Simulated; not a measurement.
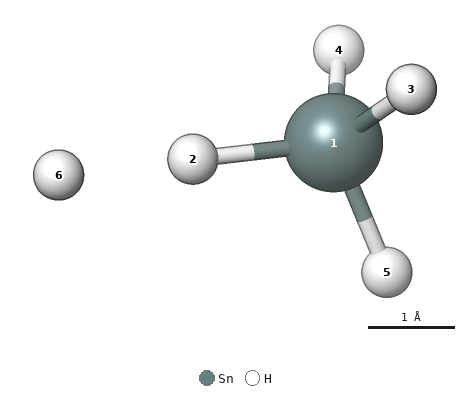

**Figure 1.** The structure as given in the input (ball-and-stick view, seen at a tilt; atoms are numbered from 1 in the order of the input). Sticks mark near contacts. Bond lengths as drawn: H–Sn 1.70 to 1.73 Å.

# SnH5: molecular dynamics (part 1 of 3)

SnH5, multiplicity 2, computed with UKS BHLYP/def2-SVP.

It belongs to a series of runs on one base structure; here: dynamics from the highest image of the converged band. Figures and captions count atoms from 1; the log counts them from 0 in places.

**The input**
```yaml
crystal:
  periodic: [false, false, false]
  atoms:
    - { symbol: Sn, position_ang: [0.000404, 0.000133, -0.038394] }
    - { symbol: H, position_ang: [0.000276, 0.000452, 1.691344] }
    - { symbol: H, position_ang: [1.610465, 3.0e-06, -0.597806] }
    - { symbol: H, position_ang: [-0.804562, 1.394317, -0.598336] }
    - { symbol: H, position_ang: [-0.804573, -1.39433, -0.597612] }
    - { symbol: H, position_ang: [-0.000211, -0.000574, 3.342604] }
magnetization:
  spin_polarized: true
  initial_magnetization: 1
basis:
  gaussian: { orbitals: def2-SVP }
hamiltonian:
  xc: { name: BHLYP }
md:
  timestep: 0.5
  n_steps: 200
  ensemble: nve
  temperature: 300.0
  initial_velocities: maxwell_boltzmann
  seed: 6440
```

Run on 1 thread of Intel Xeon (Granite Rapids), 32 GiB of memory available, shared host.

Launched with:
```bash
dft run input.yaml --threads 1 --pin off --max-ram 2048MiB --backend cpu --events-out ev --progress --plain --runs-dir out
```

**Log**
```
Engine: dft, x86_64-unknown-linux-gnu
Functional definition: BHLYP
  parameter a = 0.5
  exchange = (1 - a)*b88_x + a*exact_x
  correlation = lyp_c
640 factors; integrals over basis functions are off by at most 3.9e-4 eV
mean field evaluation 1: about -5906.5719 eV, gradient 5.1e0 eV
mean field evaluation 2: about -5906.8927 eV, gradient 2.0e0 eV
mean field evaluation 4: about -5906.9490 eV, gradient 1.7e-1 eV
mean field evaluation 8: about -5906.9664 eV, gradient 1.1e-2 eV
mean field -5906.96637068 eV, -217.0770102370 hartree, gradient 2.0e-5 eV, S^2 0.753948; 0 other end points of the search recorded, 0 dependent functions left out
the calculation of the forces begins
reference -5906.96655092 eV, -217.0770168607 hartree; 14, 13 occupied and 37, 38 virtual orbitals, 640 factors
md step     0: t =     0.00 fs  T =   300.0 K  F+E_penalty+E_count = -5906.96637068 eV  E_kin = 0.155112 eV  conserved = -5906.81125868 eV  (24 SCF iters)
these checks for a lower state are left out or cut short: starts, cluster_reference, orbital_swaps, neighbouring_geometries, increment
640 factors; integrals over basis functions are off by at most 3.9e-4 eV
mean field evaluation 16: about -5906.9483 eV, gradient 5.1e-1 eV
mean field -5906.96536849 eV, -217.0769734070 hartree, gradient 7.4e-6 eV, S^2 0.753742; 0 other end points of the search recorded, 0 dependent functions left out
the calculation of the forces begins
reference -5906.96554879 eV, -217.0769800330 hartree; 14, 13 occupied and 37, 38 virtual orbitals, 640 factors
md step     1: t =     0.50 fs  T =   298.1 K  F+E_penalty+E_count = -5906.96536849 eV  E_kin = 0.154112 eV  conserved = -5906.81125605 eV  (30 SCF iters)
[... from here on the SCF iterations and repeated set-up lines of each step are left out, up to the last step ...]
md step     2: t =     1.00 fs  T =   292.4 K  F+E_penalty+E_count = -5906.96242658 eV  E_kin = 0.151183 eV  conserved = -5906.81124315 eV  (24 SCF iters)
md step     3: t =     1.50 fs  T =   283.4 K  F+E_penalty+E_count = -5906.95775966 eV  E_kin = 0.146539 eV  conserved = -5906.81122105 eV  (25 SCF iters)
md step     4: t =     2.00 fs  T =   271.8 K  F+E_penalty+E_count = -5906.95172688 eV  E_kin = 0.140535 eV  conserved = -5906.81119201 eV  (25 SCF iters)
md step     5: t =     2.50 fs  T =   258.5 K  F+E_penalty+E_count = -5906.94479597 eV  E_kin = 0.133637 eV  conserved = -5906.81115919 eV  (25 SCF iters)
md step     6: t =     3.00 fs  T =   244.4 K  F+E_penalty+E_count = -5906.93749257 eV  E_kin = 0.126366 eV  conserved = -5906.81112637 eV  (24 SCF iters)
md step     7: t =     3.50 fs  T =   230.6 K  F+E_penalty+E_count = -5906.93034046 eV  E_kin = 0.119243 eV  conserved = -5906.81109746 eV  (24 SCF iters)
md step     8: t =     4.00 fs  T =   218.0 K  F+E_penalty+E_count = -5906.92380025 eV  E_kin = 0.112724 eV  conserved = -5906.81107587 eV  (23 SCF iters)
md step     9: t =     4.50 fs  T =   207.2 K  F+E_penalty+E_count = -5906.91821572 eV  E_kin = 0.107152 eV  conserved = -5906.81106401 eV  (23 SCF iters)
md step    10: t =     5.00 fs  T =   198.7 K  F+E_penalty+E_count = -5906.91377612 eV  E_kin = 0.102713 eV  conserved = -5906.81106287 eV  (22 SCF iters)
md step    11: t =     5.50 fs  T =   192.3 K  F+E_penalty+E_count = -5906.91050075 eV  E_kin = 0.099429 eV  conserved = -5906.81107185 eV  (22 SCF iters)
md step    12: t =     6.00 fs  T =   187.9 K  F+E_penalty+E_count = -5906.90824820 eV  E_kin = 0.097159 eV  conserved = -5906.81108891 eV  (23 SCF iters)
md step    13: t =     6.50 fs  T =   185.0 K  F+E_penalty+E_count = -5906.90674828 eV  E_kin = 0.095637 eV  conserved = -5906.81111093 eV  (25 SCF iters)
md step    14: t =     7.00 fs  T =   182.8 K  F+E_penalty+E_count = -5906.90565082 eV  E_kin = 0.094517 eV  conserved = -5906.81113427 eV  (24 SCF iters)
md step    15: t =     7.50 fs  T =   180.7 K  F+E_penalty+E_count = -5906.90458315 eV  E_kin = 0.093428 eV  conserved = -5906.81115532 eV  (23 SCF iters)
md step    16: t =     8.00 fs  T =   178.0 K  F+E_penalty+E_count = -5906.90320739 eV  E_kin = 0.092036 eV  conserved = -5906.81117098 eV  (25 SCF iters)
md step    17: t =     8.50 fs  T =   174.2 K  F+E_penalty+E_count = -5906.90126976 eV  E_kin = 0.090091 eV  conserved = -5906.81117906 eV  (25 SCF iters)
md step    18: t =     9.00 fs  T =   169.2 K  F+E_penalty+E_count = -5906.89863605 eV  E_kin = 0.087458 eV  conserved = -5906.81117846 eV  (25 SCF iters)
md step    19: t =     9.50 fs  T =   162.7 K  F+E_penalty+E_count = -5906.89530977 eV  E_kin = 0.084141 eV  conserved = -5906.81116922 eV  (26 SCF iters)
md step    20: t =    10.00 fs  T =   155.3 K  F+E_penalty+E_count = -5906.89143193 eV  E_kin = 0.080279 eV  conserved = -5906.81115250 eV  (24 SCF iters)
md step    21: t =    10.50 fs  T =   147.2 K  F+E_penalty+E_count = -5906.88726333 eV  E_kin = 0.076133 eV  conserved = -5906.81113035 eV  (25 SCF iters)
md step    22: t =    11.00 fs  T =   139.3 K  F+E_penalty+E_count = -5906.88315208 eV  E_kin = 0.072047 eV  conserved = -5906.81110550 eV  (24 SCF iters)
md step    23: t =    11.50 fs  T =   132.3 K  F+E_penalty+E_count = -5906.87949067 eV  E_kin = 0.068410 eV  conserved = -5906.81108095 eV  (24 SCF iters)
md step    24: t =    12.00 fs  T =   126.9 K  F+E_penalty+E_count = -5906.87666811 eV  E_kin = 0.065608 eV  conserved = -5906.81105961 eV  (23 SCF iters)
md step    25: t =    12.50 fs  T =   123.7 K  F+E_penalty+E_count = -5906.87502334 eV  E_kin = 0.063979 eV  conserved = -5906.81104394 eV  (23 SCF iters)
md step    26: t =    13.00 fs  T =   123.3 K  F+E_penalty+E_count = -5906.87480619 eV  E_kin = 0.063771 eV  conserved = -5906.81103559 eV  (23 SCF iters)
md step    27: t =    13.50 fs  T =   125.9 K  F+E_penalty+E_count = -5906.87615059 eV  E_kin = 0.065115 eV  conserved = -5906.81103525 eV  (23 SCF iters)
md step    28: t =    14.00 fs  T =   131.6 K  F+E_penalty+E_count = -5906.87906327 eV  E_kin = 0.068021 eV  conserved = -5906.81104261 eV  (23 SCF iters)
md step    29: t =    14.50 fs  T =   140.0 K  F+E_penalty+E_count = -5906.88342783 eV  E_kin = 0.072371 eV  conserved = -5906.81105655 eV  (24 SCF iters)
md step    30: t =    15.00 fs  T =   150.8 K  F+E_penalty+E_count = -5906.88902220 eV  E_kin = 0.077947 eV  conserved = -5906.81107539 eV  (24 SCF iters)
md step    31: t =    15.50 fs  T =   163.3 K  F+E_penalty+E_count = -5906.89554505 eV  E_kin = 0.084448 eV  conserved = -5906.81109722 eV  (25 SCF iters)
md step    32: t =    16.00 fs  T =   177.0 K  F+E_penalty+E_count = -5906.90264651 eV  E_kin = 0.091526 eV  conserved = -5906.81112016 eV  (25 SCF iters)
md step    33: t =    16.50 fs  T =   191.1 K  F+E_penalty+E_count = -5906.90995863 eV  E_kin = 0.098816 eV  conserved = -5906.81114255 eV  (25 SCF iters)
md step    34: t =    17.00 fs  T =   204.9 K  F+E_penalty+E_count = -5906.91712269 eV  E_kin = 0.105960 eV  conserved = -5906.81116301 eV  (25 SCF iters)
md step    35: t =    17.50 fs  T =   217.8 K  F+E_penalty+E_count = -5906.92381205 eV  E_kin = 0.112632 eV  conserved = -5906.81118042 eV  (25 SCF iters)
md step    36: t =    18.00 fs  T =   229.3 K  F+E_penalty+E_count = -5906.92975079 eV  E_kin = 0.118557 eV  conserved = -5906.81119382 eV  (25 SCF iters)
md step    37: t =    18.50 fs  T =   238.9 K  F+E_penalty+E_count = -5906.93472914 eV  E_kin = 0.123527 eV  conserved = -5906.81120238 eV  (25 SCF iters)
md step    38: t =    19.00 fs  T =   246.4 K  F+E_penalty+E_count = -5906.93861653 eV  E_kin = 0.127411 eV  conserved = -5906.81120537 eV  (24 SCF iters)
md step    39: t =    19.50 fs  T =   251.8 K  F+E_penalty+E_count = -5906.94137210 eV  E_kin = 0.130170 eV  conserved = -5906.81120231 eV  (25 SCF iters)
md step    40: t =    20.00 fs  T =   255.0 K  F+E_penalty+E_count = -5906.94305073 eV  E_kin = 0.131858 eV  conserved = -5906.81119321 eV  (25 SCF iters)
md step    41: t =    20.50 fs  T =   256.5 K  F+E_penalty+E_count = -5906.94380148 eV  E_kin = 0.132623 eV  conserved = -5906.81117878 eV  (25 SCF iters)
md step    42: t =    21.00 fs  T =   256.6 K  F+E_penalty+E_count = -5906.94385458 eV  E_kin = 0.132694 eV  conserved = -5906.81116070 eV  (24 SCF iters)
md step    43: t =    21.50 fs  T =   256.0 K  F+E_penalty+E_count = -5906.94349441 eV  E_kin = 0.132353 eV  conserved = -5906.81114157 eV  (25 SCF iters)
md step    44: t =    22.00 fs  T =   255.1 K  F+E_penalty+E_count = -5906.94301843 eV  E_kin = 0.131894 eV  conserved = -5906.81112468 eV  (25 SCF iters)
md step    45: t =    22.50 fs  T =   254.5 K  F+E_penalty+E_count = -5906.94268629 eV  E_kin = 0.131573 eV  conserved = -5906.81111346 eV  (24 SCF iters)
md step    46: t =    23.00 fs  T =   254.4 K  F+E_penalty+E_count = -5906.94266788 eV  E_kin = 0.131557 eV  conserved = -5906.81111071 eV  (24 SCF iters)
md step    47: t =    23.50 fs  T =   255.1 K  F+E_penalty+E_count = -5906.94300158 eV  E_kin = 0.131884 eV  conserved = -5906.81111781 eV  (24 SCF iters)
md step    48: t =    24.00 fs  T =   256.2 K  F+E_penalty+E_count = -5906.94357444 eV  E_kin = 0.132440 eV  conserved = -5906.81113420 eV  (24 SCF iters)
md step    49: t =    24.50 fs  T =   257.2 K  F+E_penalty+E_count = -5906.94413209 eV  E_kin = 0.132975 eV  conserved = -5906.81115728 eV  (23 SCF iters)
md step    50: t =    25.00 fs  T =   257.5 K  F+E_penalty+E_count = -5906.94431960 eV  E_kin = 0.133137 eV  conserved = -5906.81118284 eV  (24 SCF iters)
md step    51: t =    25.50 fs  T =   256.3 K  F+E_penalty+E_count = -5906.94374679 eV  E_kin = 0.132541 eV  conserved = -5906.81120590 eV  (24 SCF iters)
md step    52: t =    26.00 fs  T =   253.1 K  F+E_penalty+E_count = -5906.94206479 eV  E_kin = 0.130843 eV  conserved = -5906.81122177 eV  (23 SCF iters)
md step    53: t =    26.50 fs  T =   247.2 K  F+E_penalty+E_count = -5906.93903822 eV  E_kin = 0.127811 eV  conserved = -5906.81122703 eV  (24 SCF iters)
md step    54: t =    27.00 fs  T =   238.6 K  F+E_penalty+E_count = -5906.93459783 eV  E_kin = 0.123378 eV  conserved = -5906.81122015 eV  (23 SCF iters)
md step    55: t =    27.50 fs  T =   227.6 K  F+E_penalty+E_count = -5906.92886375 eV  E_kin = 0.117662 eV  conserved = -5906.81120175 eV  (24 SCF iters)
md step    56: t =    28.00 fs  T =   214.6 K  F+E_penalty+E_count = -5906.92213585 eV  E_kin = 0.110962 eV  conserved = -5906.81117433 eV  (24 SCF iters)
md step    57: t =    28.50 fs  T =   200.6 K  F+E_penalty+E_count = -5906.91485459 eV  E_kin = 0.103713 eV  conserved = -5906.81114172 eV  (24 SCF iters)
md step    58: t =    29.00 fs  T =   186.5 K  F+E_penalty+E_count = -5906.90754134 eV  E_kin = 0.096433 eV  conserved = -5906.81110834 eV  (24 SCF iters)
md step    59: t =    29.50 fs  T =   173.4 K  F+E_penalty+E_count = -5906.90072958 eV  E_kin = 0.089651 eV  conserved = -5906.81107835 eV  (24 SCF iters)
md step    60: t =    30.00 fs  T =   162.2 K  F+E_penalty+E_count = -5906.89489946 eV  E_kin = 0.083844 eV  conserved = -5906.81105503 eV  (24 SCF iters)
md step    61: t =    30.50 fs  T =   153.5 K  F+E_penalty+E_count = -5906.89042540 eV  E_kin = 0.079385 eV  conserved = -5906.81104046 eV  (23 SCF iters)
md step    62: t =    31.00 fs  T =   148.0 K  F+E_penalty+E_count = -5906.88754309 eV  E_kin = 0.076508 eV  conserved = -5906.81103532 eV  (26 SCF iters)
md step    63: t =    31.50 fs  T =   145.6 K  F+E_penalty+E_count = -5906.88633760 eV  E_kin = 0.075298 eV  conserved = -5906.81103912 eV  (22 SCF iters)
md step    64: t =    32.00 fs  T =   146.4 K  F+E_penalty+E_count = -5906.88675075 eV  E_kin = 0.075700 eV  conserved = -5906.81105043 eV  (24 SCF iters)
md step    65: t =    32.50 fs  T =   150.0 K  F+E_penalty+E_count = -5906.88860289 eV  E_kin = 0.077536 eV  conserved = -5906.81106735 eV  (25 SCF iters)
md step    66: t =    33.00 fs  T =   155.8 K  F+E_penalty+E_count = -5906.89162348 eV  E_kin = 0.080536 eV  conserved = -5906.81108775 eV  (25 SCF iters)
md step    67: t =    33.50 fs  T =   163.2 K  F+E_penalty+E_count = -5906.89548531 eV  E_kin = 0.084376 eV  conserved = -5906.81110957 eV  (25 SCF iters)
md step    68: t =    34.00 fs  T =   171.6 K  F+E_penalty+E_count = -5906.89983853 eV  E_kin = 0.088708 eV  conserved = -5906.81113086 eV  (24 SCF iters)
md step    69: t =    34.50 fs  T =   180.2 K  F+E_penalty+E_count = -5906.90434281 eV  E_kin = 0.093193 eV  conserved = -5906.81114984 eV  (24 SCF iters)
md step    70: t =    35.00 fs  T =   188.6 K  F+E_penalty+E_count = -5906.90869682 eV  E_kin = 0.097532 eV  conserved = -5906.81116489 eV  (24 SCF iters)
md step    71: t =    35.50 fs  T =   196.3 K  F+E_penalty+E_count = -5906.91266496 eV  E_kin = 0.101490 eV  conserved = -5906.81117455 eV  (24 SCF iters)
md step    72: t =    36.00 fs  T =   202.9 K  F+E_penalty+E_count = -5906.91610546 eV  E_kin = 0.104923 eV  conserved = -5906.81118242 eV  (23 SCF iters)
md step    73: t =    36.50 fs  T =   208.5 K  F+E_penalty+E_count = -5906.91896912 eV  E_kin = 0.107791 eV  conserved = -5906.81117828 eV  (23 SCF iters)
md step    74: t =    37.00 fs  T =   213.1 K  F+E_penalty+E_count = -5906.92133726 eV  E_kin = 0.110170 eV  conserved = -5906.81116704 eV  (23 SCF iters)
md step    75: t =    37.50 fs  T =   217.1 K  F+E_penalty+E_count = -5906.92339888 eV  E_kin = 0.112249 eV  conserved = -5906.81114992 eV  (23 SCF iters)
md step    76: t =    38.00 fs  T =   221.1 K  F+E_penalty+E_count = -5906.92543434 eV  E_kin = 0.114305 eV  conserved = -5906.81112937 eV  (23 SCF iters)
md step    77: t =    38.50 fs  T =   225.6 K  F+E_penalty+E_count = -5906.92777507 eV  E_kin = 0.116666 eV  conserved = -5906.81110898 eV  (22 SCF iters)
md step    78: t =    39.00 fs  T =   231.4 K  F+E_penalty+E_count = -5906.93074635 eV  E_kin = 0.119653 eV  conserved = -5906.81109305 eV  (22 SCF iters)
md step    79: t =    39.50 fs  T =   238.9 K  F+E_penalty+E_count = -5906.93460053 eV  E_kin = 0.123515 eV  conserved = -5906.81108555 eV  (21 SCF iters)
md step    80: t =    40.00 fs  T =   248.3 K  F+E_penalty+E_count = -5906.93945389 eV  E_kin = 0.128364 eV  conserved = -5906.81108949 eV  (22 SCF iters)
md step    81: t =    40.50 fs  T =   259.4 K  F+E_penalty+E_count = -5906.94524120 eV  E_kin = 0.134135 eV  conserved = -5906.81110585 eV  (21 SCF iters)
md step    82: t =    41.00 fs  T =   271.9 K  F+E_penalty+E_count = -5906.95170164 eV  E_kin = 0.140569 eV  conserved = -5906.81113313 eV  (22 SCF iters)
md step    83: t =    41.50 fs  T =   284.8 K  F+E_penalty+E_count = -5906.95840274 eV  E_kin = 0.147235 eV  conserved = -5906.81116750 eV  (22 SCF iters)
md step    84: t =    42.00 fs  T =   297.1 K  F+E_penalty+E_count = -5906.96480012 eV  E_kin = 0.153597 eV  conserved = -5906.81120351 eV  (22 SCF iters)
md step    85: t =    42.50 fs  T =   307.7 K  F+E_penalty+E_count = -5906.97032190 eV  E_kin = 0.159087 eV  conserved = -5906.81123540 eV  (24 SCF iters)
md step    86: t =    43.00 fs  T =   315.6 K  F+E_penalty+E_count = -5906.97445971 eV  E_kin = 0.163202 eV  conserved = -5906.81125803 eV  (22 SCF iters)
md step    87: t =    43.50 fs  T =   320.2 K  F+E_penalty+E_count = -5906.97684840 eV  E_kin = 0.165580 eV  conserved = -5906.81126808 eV  (21 SCF iters)
md step    88: t =    44.00 fs  T =   321.2 K  F+E_penalty+E_count = -5906.97731843 eV  E_kin = 0.166054 eV  conserved = -5906.81126452 eV  (21 SCF iters)
md step    89: t =    44.50 fs  T =   318.5 K  F+E_penalty+E_count = -5906.97591312 eV  E_kin = 0.164665 eV  conserved = -5906.81124861 eV  (22 SCF iters)
md step    90: t =    45.00 fs  T =   312.6 K  F+E_penalty+E_count = -5906.97287023 eV  E_kin = 0.161647 eV  conserved = -5906.81122343 eV  (21 SCF iters)
md step    91: t =    45.50 fs  T =   304.4 K  F+E_penalty+E_count = -5906.96857494 eV  E_kin = 0.157382 eV  conserved = -5906.81119312 eV  (22 SCF iters)
md step    92: t =    46.00 fs  T =   294.6 K  F+E_penalty+E_count = -5906.96349544 eV  E_kin = 0.152333 eV  conserved = -5906.81116213 eV  (21 SCF iters)
md step    93: t =    46.50 fs  T =   284.3 K  F+E_penalty+E_count = -5906.95811415 eV  E_kin = 0.146980 eV  conserved = -5906.81113432 eV  (21 SCF iters)
md step    94: t =    47.00 fs  T =   274.2 K  F+E_penalty+E_count = -5906.95286625 eV  E_kin = 0.141754 eV  conserved = -5906.81111259 eV  (22 SCF iters)
md step    95: t =    47.50 fs  T =   265.0 K  F+E_penalty+E_count = -5906.94809360 eV  E_kin = 0.136995 eV  conserved = -5906.81109854 eV  (21 SCF iters)
md step    96: t =    48.00 fs  T =   257.1 K  F+E_penalty+E_count = -5906.94401822 eV  E_kin = 0.132926 eV  conserved = -5906.81109257 eV  (21 SCF iters)
md step    97: t =    48.50 fs  T =   250.7 K  F+E_penalty+E_count = -5906.94073518 eV  E_kin = 0.129641 eV  conserved = -5906.81109405 eV  (22 SCF iters)
md step    98: t =    49.00 fs  T =   245.9 K  F+E_penalty+E_count = -5906.93822155 eV  E_kin = 0.127120 eV  conserved = -5906.81110164 eV  (22 SCF iters)
md step    99: t =    49.50 fs  T =   242.2 K  F+E_penalty+E_count = -5906.93635677 eV  E_kin = 0.125243 eV  conserved = -5906.81111366 eV  (21 SCF iters)
md step   100: t =    50.00 fs  T =   239.5 K  F+E_penalty+E_count = -5906.93494947 eV  E_kin = 0.123821 eV  conserved = -5906.81112828 eV  (23 SCF iters)
md step   101: t =    50.50 fs  T =   237.2 K  F+E_penalty+E_count = -5906.93376689 eV  E_kin = 0.122623 eV  conserved = -5906.81114369 eV  (23 SCF iters)
md step   102: t =    51.00 fs  T =   234.8 K  F+E_penalty+E_count = -5906.93256452 eV  E_kin = 0.121406 eV  conserved = -5906.81115813 eV  (22 SCF iters)
md step   103: t =    51.50 fs  T =   232.0 K  F+E_penalty+E_count = -5906.93111520 eV  E_kin = 0.119945 eV  conserved = -5906.81116990 eV  (21 SCF iters)
md step   104: t =    52.00 fs  T =   228.3 K  F+E_penalty+E_count = -5906.92924152 eV  E_kin = 0.118060 eV  conserved = -5906.81118168 eV  (22 SCF iters)
md step   105: t =    52.50 fs  T =   223.7 K  F+E_penalty+E_count = -5906.92682505 eV  E_kin = 0.115642 eV  conserved = -5906.81118328 eV  (21 SCF iters)
md step   106: t =    53.00 fs  T =   217.9 K  F+E_penalty+E_count = -5906.92385614 eV  E_kin = 0.112678 eV  conserved = -5906.81117782 eV  (21 SCF iters)
md step   107: t =    53.50 fs  T =   211.3 K  F+E_penalty+E_count = -5906.92043478 eV  E_kin = 0.109270 eV  conserved = -5906.81116474 eV  (22 SCF iters)
```

Timing: the BHLYP/def2-SVP dynamics run behind this (6 atoms in its input) took 3.5 min on one thread of Intel Xeon 6975P-C (Granite Rapids). The machine was shared, so the time is rough. The program was a development build.
